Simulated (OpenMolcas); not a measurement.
**doublet NH+: a chain of runs**

Wanted: a single-point energy (UHF/3-21G), then the energy (CASSCF(3,3)/3-21G), then the energy (CASPT2(3,3)/3-21G), then a single-point energy (SC-NEVPT2(3,3)/3-21G), then the energy (MRCI(3,3)/3-21G) of doublet NH+. 

Program for the calculation: OpenMolcas 26.06.

3 further runs of the same task are left out: 3 set aside as unsound or not needed.

## (1) The molecule

NH+ has 2 atoms, charge +1, and is taken as a doublet. As SMILES of the parent species, `[NH]`. The bond length is the one measured for the parent species. That shape belongs to the parent species and isn't relaxed for this state.

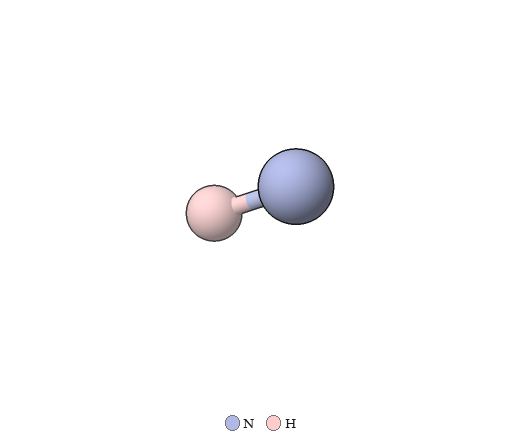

The structure, seen from a chosen angle (nitrogen light blue, hydrogen pink).

## (2) A single-point energy at UHF/3-21G (run 1)

The input, geom.xyz:

```xyz
2

N      0.000000     0.000000     0.000000
H      0.000000     0.000000     1.036210
```

The input, step1.inp:

```
* HN Hartree-Fock
&GATEWAY
BasLib=$CurrDir
Coord=geom.xyz
Basis=3-21G
Group=NoSym
&SEWARD
&SCF
UHF
Charge=1
Spin=2
Scramble=0.25
PrOrbitals=1 1
```

The basis set 3-21G is read from a file made from the Basis Set Exchange's data (not shown).

The run is started by

```bash
$ export MOLCAS_MEM=1860
$ pymolcas step1.inp > step1.log
```

What it wrote:

```text
--- Start Module: gateway ---
[...]
--- Stop Module: gateway /rc=_RC_ALL_IS_WELL_ ---
--- Start Module: seward ---
[...]
      Basis functions           11
--- Stop Module: seward /rc=_RC_ALL_IS_WELL_ ---
--- Start Module: scf ---
[...]
       Convergence after  20 Iterations
[...]
::    Total SCF energy                                -54.1965170908
[...]
      Total spin, S                                     0.7006016912
[...]
      Total electronic charge=    7.000000
      Total            charge=    1.000000
[...]
      Dipole Moment (debye):
      Origin of the operator (angstrom)=    0.0000    0.0000    0.0696
                   X=  8.1315E-02               Y= -5.1201E-02               Z=  2.1620E+00           Total=  2.1641E+00
      Center of Charge (angstrom)
[...]
--- Stop Module: scf /rc=_RC_ALL_IS_WELL_ ---
[...]
```

Run time: 2 s. Hardware: 1 thread of Arm Neoverse V1, shared host; peak memory 0.37 GiB.

## (3) A single-point energy at CASSCF(3,3)/3-21G (run 2)

geom.xyz is that of step 2.

The input, step2.inp:

```
* HN CASSCF
>>> EXPORT MOLCAS_PRINT=2

&GATEWAY
  BasLib=$CurrDir
  Coord=geom.xyz
  Basis=3-21G
  Group=NoSym

&SEWARD

&RASSCF
  FileOrb=$CurrDir/step1.UnaOrb
  Spin=2
  Nactel=3 0 0
  Inactive=2
  Ras2=3
  OrbListing=Nothing
```

The basis set 3-21G is read from a file made from the Basis Set Exchange's data (not shown).

The run is started by

```bash
$ export MOLCAS_MEM=1860
$ pymolcas step2.inp > step2.log
```

What it wrote:

```text
--- Start Module: gateway ---
[...]
--- Stop Module: gateway /rc=_RC_ALL_IS_WELL_ ---
--- Start Module: seward ---
[...]
      Basis functions           11
--- Stop Module: seward /rc=_RC_ALL_IS_WELL_ ---
--- Start Module: rasscf ---
[...]
      Number of active orbitals                  3
[...]
      Spin quantum number                      0.5
[...]
      Active orbitals                            3
[...]
      Number of CSFs                             8
[...]
      Number of root(s) required                 1
[...]
      Convergence after 15 iterations
[...]
      printout of CI-coefficients larger than  0.05 for root  1
      energy=     -54.208348
      conf/sym  111     Coeff  Weight
             1  2u0  -0.98951 0.97912
             8  0u2  -0.14450 0.02088
      Natural orbitals and occupation numbers for root  1
      sym 1:   1.958242   1.000000   0.041758
      ************************************************************************************************************************
      *                                                    Final results                                                     *
[...]
::    RASSCF root number  1 Total energy:    -54.20834814
[...]
      Total electronic charge=    7.000000
      Total            charge=    1.000000
[...]
      Dipole Moment (debye):
      Origin of the operator (angstrom)=    0.0000    0.0000    0.0696
                   X=  2.5760E-05               Y= -1.5882E-05               Z=  2.2918E+00           Total=  2.2918E+00
      Center of Charge (angstrom)
[...]
--- Stop Module: rasscf /rc=_RC_ALL_IS_WELL_ ---
[...]
```

It took 1.9 s on 1 thread of Arm Neoverse V1, shared host; peak memory 0.37 GiB.

## (4) A single-point energy at CASPT2(3,3)/3-21G (run 3)

geom.xyz is that of step 3.

The input, step3.input:

```
* HN CASPT2
>>> EXPORT MOLCAS_PRINT=2

&GATEWAY
  BASLIB
  $CurrDir
  COORD
  geom.xyz
  BASIS
  3-21G
  GROUP
  NoSym

&SEWARD

&RASSCF
  FILEORB
  $CurrDir/step2.RasOrb
  SPIN
  2
  NACTEL
  3 0 0
  INACTIVE
  2
  RAS2
  3
  ORBLISTING
  Nothing

&CASPT2
  IMAGINARY
  0.1
  FROZEN
  1
```

The basis set 3-21G is read from a file made from the Basis Set Exchange's data (not shown).

The run is started by

```bash
$ export MOLCAS_MEM=1860
$ pymolcas step3.input > step3.log
```

What it wrote:

```text
--- Start Module: gateway ---
[...]
--- Stop Module: gateway /rc=_RC_ALL_IS_WELL_ ---
[...]
      Basis functions           11
[...]
--- Start Module: rasscf ---
[...]
      Number of active orbitals                  3
[...]
      Spin quantum number                      0.5
[...]
      Active orbitals                            3
[...]
      Number of CSFs                             8
[...]
      Number of root(s) required                 1
[...]
      Convergence after  4 iterations
[...]
      printout of CI-coefficients larger than  0.05 for root  1
      energy=     -54.208348
      conf/sym  111     Coeff  Weight
             1  2u0  -0.98951 0.97912
             8  0u2  -0.14450 0.02088
      Natural orbitals and occupation numbers for root  1
      sym 1:   1.958242   1.000000   0.041758
      ************************************************************************************************************************
      *                                                    Final results                                                     *
[...]
::    RASSCF root number  1 Total energy:    -54.20834814
[...]
      Total electronic charge=    7.000000
      Total            charge=    1.000000
[...]
      Dipole Moment (debye):
      Origin of the operator (angstrom)=    0.0000    0.0000    0.0696
                   X=  6.3775E-06               Y= -3.9446E-06               Z=  2.2918E+00           Total=  2.2918E+00
      Center of Charge (angstrom)
[...]
--- Stop Module: rasscf /rc=_RC_ALL_IS_WELL_ ---
--- Start Module: caspt2 ---
[...]
      E2 (Variational):          -0.0406622132
      Total energy:             -54.2490103533
[...]
      Reference weight:           0.98841
[...]
::    CASPT2 Root  1     Total energy:    -54.24901035
[...]
--- Stop Module: caspt2 /rc=_RC_ALL_IS_WELL_ ---
[...]
```

Wall time 1.9 s (1 thread of Arm Neoverse V1, shared host); peak memory 0.37 GiB.

## (5) A single-point energy at SC-NEVPT2(3,3)/3-21G (run 4)

geom.xyz is that of step 4.

The input, step4.input:

```
* HN NEVPT2
&GATEWAY
BASLIB = $CurrDir
COORD = geom.xyz
BASIS = 3-21G
GROUP = NoSym
&SEWARD
&RASSCF
FILEORB = $CurrDir/step2.RasOrb
SPIN = 2
NACTEL = 3 0 0
INACTIVE = 2
RAS2 = 3
ORBLISTING = Nothing
&CASPT2
SC-NEVPT2
FROZEN = 1
```

The basis set 3-21G is read from a file made from the Basis Set Exchange's data (not shown).

The run is started by

```bash
$ export MOLCAS_MEM=1860
$ pymolcas step4.input > step4.log
```

What it wrote:

```text
--- Start Module: gateway ---
[...]
--- Stop Module: gateway /rc=_RC_ALL_IS_WELL_ ---
[...]
      Basis functions           11
[...]
--- Start Module: rasscf ---
[...]
      Number of active orbitals                  3
[...]
      Spin quantum number                      0.5
[...]
      Active orbitals                            3
[...]
      Number of CSFs                             8
[...]
      Number of root(s) required                 1
[...]
      Convergence after  4 iterations
[...]
      printout of CI-coefficients larger than  0.05 for root  1
      energy=     -54.208348
      conf/sym  111     Coeff  Weight
             1  2u0  -0.98951 0.97912
             8  0u2  -0.14450 0.02088
      Natural orbitals and occupation numbers for root  1
      sym 1:   1.958242   1.000000   0.041758
      ************************************************************************************************************************
      *                                                    Final results                                                     *
[...]
::    RASSCF root number  1 Total energy:    -54.20834814
[...]
      Total electronic charge=    7.000000
      Total            charge=    1.000000
[...]
      Dipole Moment (debye):
      Origin of the operator (angstrom)=    0.0000    0.0000    0.0696
                   X=  6.3775E-06               Y= -3.9446E-06               Z=  2.2918E+00           Total=  2.2918E+00
      Center of Charge (angstrom)
[...]
--- Stop Module: rasscf /rc=_RC_ALL_IS_WELL_ ---
--- Start Module: caspt2 ---
[...]
      E2 (Variational):          -0.0385548384
[...]
      E2 (Variational):          -0.0385392244
      Total energy:             -54.2468873645
[...]
      Reference weight:           0.98933
[...]
::    SC-NEVPT2 Root  1     Total energy:    -54.24688736
[...]
--- Stop Module: caspt2 /rc=_RC_ALL_IS_WELL_ ---
[...]
```

Wall time 1.9 s (1 thread of Arm Neoverse V1, shared host); peak memory 0.37 GiB.

## (6) The energy at MRCI(3,3)/3-21G (run 5)

geom.xyz is that of step 5.

The input, step5.input:

```
* HN MRCI

&GATEWAY
 BasLib=$CurrDir
 Coord=geom.xyz
 Basis=3-21G
 Group=NoSym

&SEWARD

&RASSCF
 FileOrb=$CurrDir/step2.RasOrb
 Spin=2
 Nactel=3 0 0
 Inactive=2
 Ras2=3
 OrbListing=Nothing

&MOTRA
 LumOrb
 Frozen=1

&GUGA
 Electrons=5
 Spin=2
 Inactive=1
 Active=3
 CIAll=1

&MRCI
 SDCI
```

The basis set 3-21G is read from a file made from the Basis Set Exchange's data (not shown).

The run is started by

```bash
$ export MOLCAS_MEM=1860
$ pymolcas step5.input > step5.log
```

What it wrote:

```text
--- Start Module: gateway ---
[...]
--- Stop Module: gateway /rc=_RC_ALL_IS_WELL_ ---
[...]
      Basis functions           11
[...]
      Number of active orbitals                  3
[...]
      Spin quantum number                      0.5
[...]
      Active orbitals                            3
[...]
      Number of CSFs                             8
[...]
      Number of root(s) required                 1
[...]
      Convergence after  4 iterations
[...]
      printout of CI-coefficients larger than  0.05 for root  1
      energy=     -54.208348
      conf/sym  111     Coeff  Weight
             1  2u0  -0.98951 0.97912
             8  0u2  -0.14450 0.02088
      Natural orbitals and occupation numbers for root  1
      sym 1:   1.958242   1.000000   0.041758
      ************************************************************************************************************************
      *                                                    Final results                                                     *
[...]
::    RASSCF root number  1 Total energy:    -54.20834814
[...]
      Dipole Moment (debye):
      Origin of the operator (angstrom)=    0.0000    0.0000    0.0696
                   X=  6.3775E-06               Y= -3.9446E-06               Z=  2.2918E+00           Total=  2.2918E+00
      Center of Charge (angstrom)
[...]
--- Start Module: guga ---
[...]
--- Stop Module: guga /rc=_RC_ALL_IS_WELL_ ---
[...]
       (But an ACPF correction will be computed)
       USE THE DEFAULT ACPF G-VALUE GFAC=  0.40000000000000002
[...]
                      CI ENERGY:   -54.25872159
[...]
                ACPF CORRECTION:    -0.00064946
[...]
      Total electronic charge=    7.000000
      Total            charge=    1.000000
[...]
     ACPF CORRECTION:     -0.00064946
[...]
  CI State   1     Total energy:    -54.25872159     QDav:     -0.00109181     QACPF:     -0.00064946
[...]
```

Wall time 1.9 s (1 thread of Arm Neoverse V1, shared host); peak memory 0.37 GiB.

## (7) Summary of results

| quantity | value |
| --- | --- |
| run 1, UHF/3-21G: total energy | -54.19652 Eh |
| run 1, UHF/3-21G: HOMO energy (highest over α and β) | -27.80 eV |
| run 1, UHF/3-21G: LUMO energy (lowest over α and β) | -10.63 eV |
| run 1, UHF/3-21G: ⟨S²⟩ | 1.191 |
| run 2, CASSCF(3,3)/3-21G: total energy | -54.20835 Eh |
| run 3, CASPT2(3,3)/3-21G: total energy | -54.24901 Eh |
| run 4, SC-NEVPT2(3,3)/3-21G: total energy | -54.24689 Eh |
| run 5, MRCI(3,3)/3-21G: total energy | -54.25872 Eh |

**Reading.** ⟨S²⟩ (run 1, UHF/3-21G) is 1.19 where a pure doublet has 0.75: the reference is spin-contaminated.
